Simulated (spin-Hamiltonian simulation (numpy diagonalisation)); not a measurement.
# Magnetometry of isolated spins: a carbon triplet

Computed from a spin Hamiltonian for a carbon triplet in a powder, as isolated centres without exchange between them. Spin S = 1; g = 2.0025, 2.0030 and 2.0021 along x, y and z; D = 179 MHz; E = 11.9 MHz. χ is taken as moment over field at 0.1 T.

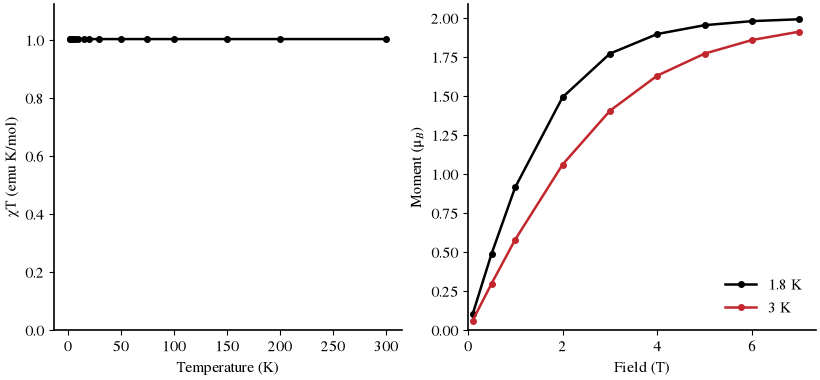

At 300 K χT is 1.003 emu K/mol, an effective moment of 2.83 μ_B. Free spins with S = 1 and these g values give the same: N_A μ_B² g² S(S + 1)/3k_B = 1.003. Down to 1.8 K it stays within 1 % of that value: Curie's law holds. At 1.8 K and 7 T the moment is 1.99 μ_B, close to the saturation value g S = 2.00 μ_B.
